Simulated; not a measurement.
# 10 H2CO in a periodic box: molecular dynamics

Purpose: to see how the packed molecules move, order and perhaps react. The start is relaxed first. Runs: 180 steps of 0.5 fs under a Langevin thermostat at 500 K; 260 steps of 0.5 fs under a Langevin thermostat at 500 K. The molecules were packed at random to 0.817 g/cm³.

All numbers below are computed with an electronic-structure code (DFT r2SCAN, plane waves, PAW, scalar-relativistic, no spin polarisation).

## (1) The system as given

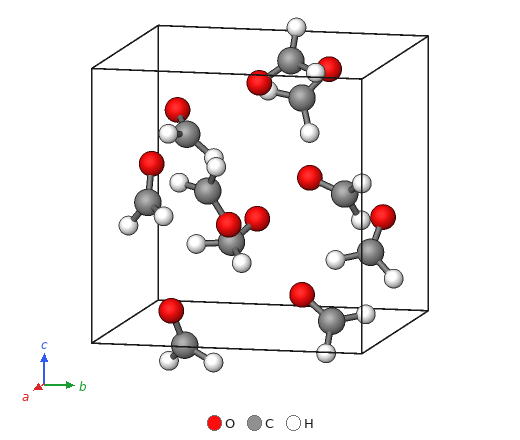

The starting structure, seen slightly off an axis (oxygen red, carbon grey, hydrogen white). Each atom of the cell is drawn once.

Its coordinates follow in the input file.

## (2) Preparing the start

input.yaml reads:

```yaml
accuracy: low
crystal:
  lattice:
    - [8.480926, 0.0, 0.0]
    - [0.0, 8.480926, 0.0]
    - [0.0, 0.0, 8.480926]
  atoms:
    - { symbol: O, position: [0.4488163, 0.4699423, 0.8632671] }
    - { symbol: C, position: [0.4463164, 0.5861456, 0.9480486] }
    - { symbol: H, position: [0.5126169, 0.6943678, 0.9192317] }
    - { symbol: H, position: [0.3776081, 0.5898395, 1.0585192] }
    - { symbol: O, position: [0.870748, 0.1752086, 0.6234687] }
    - { symbol: C, position: [0.9297166, 0.175498, 0.4922437] }
    - { symbol: H, position: [0.8906807, 0.0940142, 0.3985698] }
    - { symbol: H, position: [1.0255454, 0.2572607, 0.459534] }
    - { symbol: O, position: [0.5963431, 0.6933179, 0.5493771] }
    - { symbol: C, position: [0.6151107, 0.8265366, 0.4984073] }
    - { symbol: H, position: [0.6981145, 0.9105697, 0.5530608] }
    - { symbol: H, position: [0.5501819, 0.8708072, 0.3946644] }
    - { symbol: O, position: [0.7014051, 0.6902733, 0.139791] }
    - { symbol: C, position: [0.7104964, 0.8020303, 0.0496517] }
    - { symbol: H, position: [0.6425671, 0.9115201, 0.0679767] }
    - { symbol: H, position: [0.7871817, 0.8001742, -0.0554869] }
    - { symbol: O, position: [0.2062079, 0.402558, 0.3280788] }
    - { symbol: C, position: [0.3091567, 0.3324176, 0.2561118] }
    - { symbol: H, position: [0.4076985, 0.3945228, 0.1980544] }
    - { symbol: H, position: [0.3097654, 0.2027596, 0.2448574] }
    - { symbol: O, position: [0.1577537, 0.0957214, 0.7049201] }
    - { symbol: C, position: [0.2683182, 0.1567997, 0.6360558] }
    - { symbol: H, position: [0.391367, 0.1191012, 0.6554473] }
    - { symbol: H, position: [0.2517547, 0.2533232, 0.5503406] }
    - { symbol: O, position: [0.0623284, 0.8329163, 0.3281902] }
    - { symbol: C, position: [0.1418396, 0.8061448, 0.2113201] }
    - { symbol: H, position: [0.1685417, 0.8980726, 0.123147] }
    - { symbol: H, position: [0.1917152, 0.6884333, 0.186935] }
    - { symbol: O, position: [0.7025124, 0.2063909, 1.063056] }
    - { symbol: C, position: [0.6562964, 0.2447773, 0.9323351] }
    - { symbol: H, position: [0.6880078, 0.3588927, 0.8783883] }
    - { symbol: H, position: [0.5800741, 0.1676319, 0.860384] }
    - { symbol: O, position: [0.1677118, 0.6591322, 0.8764443] }
    - { symbol: C, position: [0.186424, 0.5632536, 0.7708294] }
    - { symbol: H, position: [0.2168487, 0.5989636, 0.6494319] }
    - { symbol: H, position: [0.1740213, 0.4352024, 0.7905086] }
    - { symbol: O, position: [0.5863981, 0.390622, 0.365641] }
    - { symbol: C, position: [0.6039895, 0.3172993, 0.4881632] }
    - { symbol: H, position: [0.6720617, 0.3650233, 0.5882972] }
    - { symbol: H, position: [0.5528598, 0.1989578, 0.5060311] }
basis:
  ecutwfc: 500.0
kpoints:
  mp_grid: { grid: [1, 1, 1] }
hamiltonian:
  xc: r2scan
scf:
  occupations: { method: fermi_dirac, width: 0.02 }
  lower_state_search: "off"
relax:
  f_tol: 0.3
  max_steps: 15
  adjacent_minimum: "off"
```

Launch:

```console
$ dft run input.yaml --threads 2 --pin off --max-ram 5120MiB --backend cpu --events-out ev --progress --plain --runs-dir out
```

Output (excerpt; [...] marks lines left out):

```text
settings of this run that can trade accuracy for cost: accuracy: low. Do not mix this run's numbers with those of runs without the same settings; the input reference describes each key
Warning: RAYON_NUM_THREADS=2 ignored (pool sized by the plan → 2); use --threads N
[...]
Pseudopotentials: kind: paw
Pseudopotential: O, paw, valence charge 6, recommended cutoff 500 eV (meta_gga), O.paw
Pseudopotential: C, paw, valence charge 4, recommended cutoff 500 eV (meta_gga), C.paw
Pseudopotential: H, paw, valence charge 1, recommended cutoff 500 eV (meta_gga), H.paw
Functional definition: r2SCAN
[...]
Crystal: 40 atoms, lattice volume = 610.000 Å³
[...]
k-points: 1
[...]
SCF iter   1: F=-8506.338351 eV  HF=-8507.103950 eV  |F-HF|=7.66e-1  |Δ(HF+E_count)|=         —  Δρ=1.06e-2  dr2=6.30e-1  dr2_τ=3.13e0  ethr=1.77e-3  ⟨swp⟩=6.0  Hψ=459  notcnv=0  defer=10
[...]
relax step   1: F+E_penalty+E_count = -8506.64370404 eV  Δ(F+E_penalty+E_count) = +0.000e0 eV  max|allowed force component| = 1.786e0 eV/Å  Δτ_max = 0.0000 Å  (7 SCF iters, dr2 threshold 1.00e-4 eV, accepted)
[...]
relax step   3: F+E_penalty+E_count = -8507.09361257 eV  Δ(F+E_penalty+E_count) = -3.948e-1 eV  max|allowed force component| = 2.416e0 eV/Å  Δτ_max = 0.1909 Å  (7 SCF iters, dr2 threshold 1.00e-4 eV, accepted)
[...]
relax step   4: F+E_penalty+E_count = -8507.56004612 eV  Δ(F+E_penalty+E_count) = -4.664e-1 eV  max|allowed force component| = 1.473e0 eV/Å  Δτ_max = 0.2000 Å  (7 SCF iters, dr2 threshold 1.00e-4 eV, accepted)
[...]
```

## (3) The log goes on: start relaxed

The log, continued:

```text
relax step   5: F+E_penalty+E_count = -8507.79899159 eV  Δ(F+E_penalty+E_count) = -2.389e-1 eV  max|allowed force component| = 7.972e-1 eV/Å  Δτ_max = 0.2000 Å  (7 SCF iters, dr2 threshold 1.00e-4 eV, accepted)
automatic band count: iteration 1 solves 69 bands in place of 100: the levels show a gap, and the empty bands left out lie too high to hold charge; the band table lists the bands solved (type scf.n_extra_bands for more)
preconditioner: auto → Resta (q_TF=auto, 2.081 Å⁻¹)  ε∞=3.7  [insulator: Δε(μ)=3.409 eV  Ē_g=9.122 eV  σ=0.020 eV  W_gap=1.00  n_scr=80 (ndim 8)  ℏωp=15.0 eV  f_vac=0.342  D(μ)=0.00/eV (n_scr^D=0)  ε∞_Penn≈3.7]
relax step   6: F+E_penalty+E_count = -8507.93803964 eV  Δ(F+E_penalty+E_count) = -1.390e-1 eV  max|allowed force component| = 6.671e-1 eV/Å  Δτ_max = 0.2000 Å  (7 SCF iters, dr2 threshold 1.00e-4 eV, accepted)
automatic band count: iteration 1 solves 69 bands in place of 100: the levels show a gap, and the empty bands left out lie too high to hold charge; the band table lists the bands solved (type scf.n_extra_bands for more)
preconditioner: auto → Resta (q_TF=auto, 2.081 Å⁻¹)  ε∞=3.7  [insulator: Δε(μ)=3.410 eV  Ē_g=9.130 eV  σ=0.020 eV  W_gap=1.00  n_scr=80 (ndim 8)  ℏωp=15.0 eV  f_vac=0.340  D(μ)=0.00/eV (n_scr^D=0)  ε∞_Penn≈3.7]
relax step   7: F+E_penalty+E_count = -8508.02059359 eV  Δ(F+E_penalty+E_count) = -8.255e-2 eV  max|allowed force component| = 9.105e-1 eV/Å  Δτ_max = 0.1912 Å  (7 SCF iters, dr2 threshold 1.00e-4 eV, accepted)
automatic band count: iteration 1 solves 69 bands in place of 100: the levels show a gap, and the empty bands left out lie too high to hold charge; the band table lists the bands solved (type scf.n_extra_bands for more)
preconditioner: auto → Resta (q_TF=auto, 2.081 Å⁻¹)  ε∞=3.7  [insulator: Δε(μ)=3.469 eV  Ē_g=9.150 eV  σ=0.020 eV  W_gap=1.00  n_scr=80 (ndim 8)  ℏωp=15.0 eV  f_vac=0.338  D(μ)=0.00/eV (n_scr^D=0)  ε∞_Penn≈3.7]
relax step   8: F+E_penalty+E_count = -8508.03641960 eV  Δ(F+E_penalty+E_count) = -1.583e-2 eV  max|allowed force component| = 1.035e0 eV/Å  Δτ_max = 0.1976 Å  (7 SCF iters, dr2 threshold 1.00e-4 eV, accepted)
automatic band count: iteration 1 solves 69 bands in place of 100: the levels show a gap, and the empty bands left out lie too high to hold charge; the band table lists the bands solved (type scf.n_extra_bands for more)
preconditioner: auto → Resta (q_TF=auto, 2.081 Å⁻¹)  ε∞=3.7  [insulator: Δε(μ)=3.456 eV  Ē_g=9.176 eV  σ=0.020 eV  W_gap=1.00  n_scr=80 (ndim 8)  ℏωp=15.0 eV  f_vac=0.337  D(μ)=0.00/eV (n_scr^D=0)  ε∞_Penn≈3.7]
relax step   9: F+E_penalty+E_count = -8508.22254151 eV  Δ(F+E_penalty+E_count) = -1.861e-1 eV  max|allowed force component| = 2.894e-1 eV/Å  Δτ_max = 0.2000 Å  (7 SCF iters, dr2 threshold 1.00e-4 eV, accepted)
automatic band count: iteration 1 solves 69 bands in place of 100: the levels show a gap, and the empty bands left out lie too high to hold charge; the band table lists the bands solved (type scf.n_extra_bands for more)
preconditioner: auto → Resta (q_TF=auto, 2.081 Å⁻¹)  ε∞=3.7  [insulator: Δε(μ)=3.458 eV  Ē_g=9.177 eV  σ=0.020 eV  W_gap=1.00  n_scr=80 (ndim 8)  ℏωp=15.0 eV  f_vac=0.338  D(μ)=0.00/eV (n_scr^D=0)  ε∞_Penn≈3.7]
relax step  10: F+E_penalty+E_count = -8508.22254585 eV  Δ(F+E_penalty+E_count) = -4.343e-6 eV  max|allowed force component| = 2.887e-1 eV/Å  Δτ_max = 0.0000 Å  (5 SCF iters, accepted)
preconditioner: auto → Resta (q_TF=auto, 2.081 Å⁻¹)  ε∞=2.3  [insulator: Δε(μ)=3.458 eV  Ē_g=13.195 eV  σ=0.020 eV  W_gap=1.00  n_scr=80 (ndim 8)  ℏωp=15.0 eV  f_vac=0.338  D(μ)=0.00/eV (n_scr^D=0)  ε∞_Penn≈2.3]
Free energy (F): -8508.222546 eV
Harris-Foulkes:  -8508.222546 eV  (|F-HF|=2.08e-8)
Internal energy: -8508.222546 eV  (E = F + TS)
E sigma→0 (E₀):  -8508.222546 eV
Fermi energy:    -0.834811 eV
--- Per-component energies (eV) ---
  E_band       = -1274.434389
  E_kinetic    = 2903.199840
  E_local      = -9623.801971  (includes V_loc(G=0)·N_el)
  E_nonlocal   = 786.897054
  E_hartree    = 3460.797098
  E_xc         = -1358.965096
  E_vxc        = -1939.393814  (∫ρ·V_xc dr)
  E_paw        = -2620.236599  (= ΣΔE_a)
  E_vpaw       = -452.244239  (= ΣTr[D̂ρ^β])
  E_aug_tail   = 0.000456  (compensation charges beyond the density's cutoff)
  E_vtau       = 129.313107  (kinetic-family band-sum trace: ∫τ·v_τ [+ j·A + Jᵃ·Aᵃ] dr)
  E_ewald      = -2055.546182
  E_core_change = -0.567147  (= ΣΔE_core)
  E_smearing   = -0.000000  (= −TS)
  E_closure    = -0.000000  (closes the sum)
  Σ components = -8508.222546   (vs F -8508.222546, Δ=0.00e0)
--- Forces (eV/Å), atoms counted from 1 ---
  atom   1  O     -0.04906783    -0.00706795     0.05083440
  atom   2  C      0.17759862     0.07687565    -0.04327134
  atom   3  H     -0.05299340    -0.07987633     0.16885877
  atom   4  H     -0.05783345    -0.02739714    -0.19180096
  atom   5  O     -0.00823425     0.04105792     0.00049832
  atom   6  C     -0.02967714    -0.04142001     0.06972348
  atom   7  H      0.09326115     0.05422867    -0.00986598
  atom   8  H     -0.05721232    -0.06966347    -0.05820450
  atom   9  O      0.10983756     0.12697422    -0.23993000
  atom  10  C     -0.13760852     0.08995611     0.21807311
  atom  11  H     -0.00090605    -0.11421608    -0.04353800
  atom  12  H      0.05095154    -0.14587587     0.05431296
  atom  13  O      0.06814328    -0.02074277    -0.02544810
  atom  14  C     -0.06014411     0.04753996     0.07530573
  atom  15  H      0.07891040    -0.04986576    -0.15806252
  atom  16  H     -0.07398912     0.07086122     0.04770805
  atom  17  O     -0.00638444    -0.02058668     0.01452429
  atom  18  C     -0.03468312     0.08209844     0.08511409
  atom  19  H     -0.01103215    -0.15698505     0.02611673
  atom  20  H      0.00898817     0.08339348    -0.09630163
  atom  21  O      0.09603999     0.07371944    -0.11914992
  atom  22  C      0.21136107     0.03702634    -0.03191011
  atom  23  H     -0.13147944    -0.05589481     0.11929101
  atom  24  H     -0.18069355    -0.01297594     0.10302286
  atom  25  O      0.03594378    -0.10186443    -0.04956140
  atom  26  C      0.07298000    -0.06383577    -0.28874425
[...]
  atom  27  H     -0.05868072     0.09038997     0.13062900
  atom  28  H     -0.08167365     0.06405519     0.20756774
  atom  29  O      0.08642778     0.14630655    -0.10129652
  atom  30  C     -0.14583748    -0.16788080     0.03779934
  atom  31  H      0.02548433    -0.08492157     0.08543066
  atom  32  H      0.08489323     0.11208044    -0.00341038
  atom  33  O      0.06640433    -0.07846757     0.02919999
  atom  34  C     -0.19715019     0.09159423    -0.15288656
  atom  35  H      0.04088101    -0.03442621     0.05457910
  atom  36  H      0.06760242     0.01931957     0.05337733
  atom  37  O      0.05869025     0.07696978    -0.00673194
  atom  38  C     -0.11966816    -0.06730256    -0.00202328
  atom  39  H      0.01221367    -0.00903122    -0.05013228
  atom  40  H      0.04826291     0.02567669     0.04020574
  max |Σ_I F_I| component: 1.74e-4 eV/Å
--- Relaxed structure (10 steps of the walk, 10 accepted, 0 SCFs on fresh bases) ---
  F+E_penalty+E_count = -8508.22254585 eV   max|allowed force component| = 2.887e-1 eV/Å
  atoms:
    - { symbol: O, position: [0.46545042606744286, 0.4310120641056089, 0.8755760468905878] }
    - { symbol: C, position: [0.46385662122754534, 0.5603963579056445, 0.9353815043742326] }
    - { symbol: H, position: [0.46714901655763785, 0.6676686664692687, 0.8609522249329978] }
    - { symbol: H, position: [0.46377590940092267, 0.5762554262569035, 1.0653358387501064] }
    - { symbol: O, position: [0.8257083202121664, 0.16668069558640847, 0.5941257113761051] }
    - { symbol: C, position: [0.9090975592285309, 0.16006420946966823, 0.47861384396090895] }
    - { symbol: H, position: [0.8756835034071534, 0.08927029193296857, 0.374667276762253] }
    - { symbol: H, position: [1.0214072294019505, 0.22571468177908743, 0.47131015044731245] }
    - { symbol: O, position: [0.5826943400813882, 0.7307766384658123, 0.6097833261421676] }
    - { symbol: C, position: [0.6317446255432028, 0.8156494052230524, 0.506320387511212] }
    - { symbol: H, position: [0.7332520216678402, 0.895015844832246, 0.5262585335826946] }
    - { symbol: H, position: [0.5746783945208772, 0.8223621810023735, 0.388890467042952] }
    - { symbol: O, position: [0.736819168818199, 0.7248601609226911, 0.09141790818465208] }
    - { symbol: C, position: [0.7468467376405851, 0.8327856488375759, -0.0006569525462251947] }
    - { symbol: H, position: [0.6548454273754682, 0.9253796343326406, -0.005125208714115347] }
    - { symbol: H, position: [0.8480706808876488, 0.8441588440688225, -0.08252280391716688] }
    - { symbol: O, position: [0.18038644349316885, 0.3704757750840143, 0.29857832447652843] }
    - { symbol: C, position: [0.26858609453173793, 0.29417660731064915, 0.2170902496901833] }
    - { symbol: H, position: [0.3145339150660765, 0.33949895653234674, 0.10424969079317818] }
    - { symbol: H, position: [0.30580256973102315, 0.17345741620814298, 0.25219815420831626] }
    - { symbol: O, position: [0.1810202926846308, 0.14428866255584372, 0.8172226753951513] }
    - { symbol: C, position: [0.28215184987031633, 0.16423652352469048, 0.7202084531291157] }
    - { symbol: H, position: [0.3977903846104681, 0.10221396614841258, 0.7237587724666816] }
    - { symbol: H, position: [0.27000926073005604, 0.24703990937994935, 0.6191361582837207] }
    - { symbol: O, position: [0.09753593849436883, 0.8612973312922907, 0.3602644047698497] }
    - { symbol: C, position: [0.12753036294739864, 0.7952227895035464, 0.23786139314054364] }
    - { symbol: H, position: [0.14661956620906036, 0.8604837447655986, 0.12585637538185068] }
    - { symbol: H, position: [0.13912789957952076, 0.6654314768204763, 0.22721080942043315] }
    - { symbol: O, position: [0.7868023060874556, 0.1705615825636836, 1.098852732023818] }
    - { symbol: C, position: [0.755056636947089, 0.23992126961025978, 0.9789068347247729] }
    - { symbol: H, position: [0.7892242346912143, 0.3642840020240097, 0.9580475193449567] }
    - { symbol: H, position: [0.6878015280518051, 0.18174866762092584, 0.8830232764210523] }
    - { symbol: O, position: [0.12251731935027252, 0.6643189704093057, 0.8574969989490853] }
    - { symbol: C, position: [0.11841074672327916, 0.5820005602304914, 0.7417997182052108] }
    - { symbol: H, position: [0.14329709525659165, 0.6299577631393298, 0.6227950159310053] }
    - { symbol: H, position: [0.08554474659984486, 0.4555697348474271, 0.7482041793820461] }
    - { symbol: O, position: [0.5354350529614713, 0.4161274701709058, 0.33923869877785395] }
    - { symbol: C, position: [0.5649216438185732, 0.3656064168285173, 0.46857483728447] }
    - { symbol: H, position: [0.6208151697586209, 0.4377114955817228, 0.5612242448650296] }
    - { symbol: H, position: [0.5351004597673941, 0.24274165665668543, 0.5011657281544682] }
settings of this run that can trade accuracy for cost: accuracy: low. Do not mix this run's numbers with those of runs without the same settings; the input reference describes each key
```

It took 61 s on 2 threads of Intel Xeon 6975P-C (Granite Rapids), shared host; peak memory 1 GiB.

Relaxation path:

| step | energy from step 1 (eV/cell) | largest force component (eV/Å) |
| --- | --- | --- |
| 1 | 0.0000 | 1.7864 |
| 2 | -0.0551 | 3.4330 |
| 3 | -0.4499 | 2.4164 |
| 4 | -0.9163 | 1.4729 |
| 5 | -1.1553 | 0.7972 |
| 6 | -1.2943 | 0.6671 |
| 7 | -1.3769 | 0.9105 |
| 8 | -1.3927 | 1.0355 |
| 9 | -1.5788 | 0.2894 |
| 10 | -1.5788 | 0.2887 |

Step 1 is the start. Step 10 solves the same geometry again.

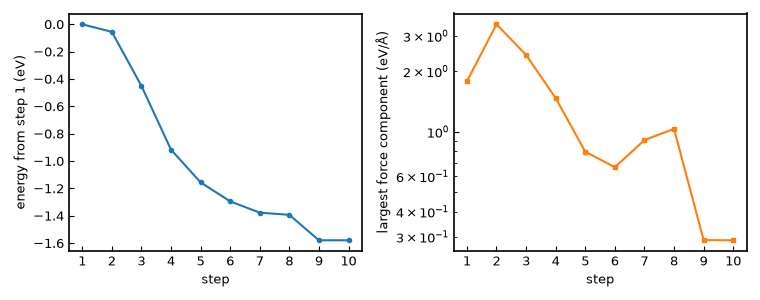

Energy and largest force along the relaxation.

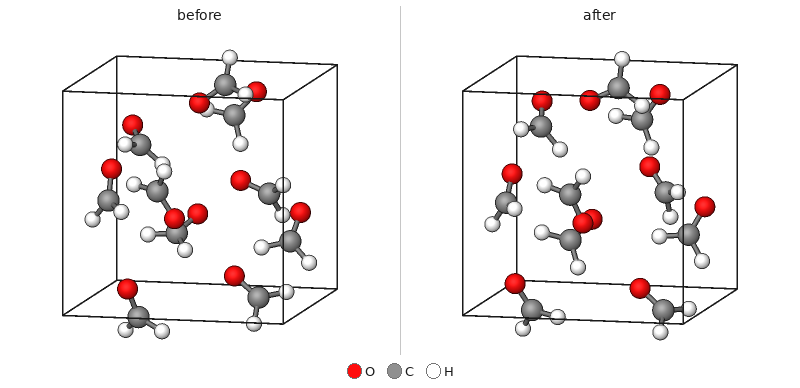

The structure before (left) and after (right), drawn at the same scale. Each atom of the cell is drawn once.

The atom that moved most is H19, by 1.21 Å.

(Continued in part 2 of 3.)
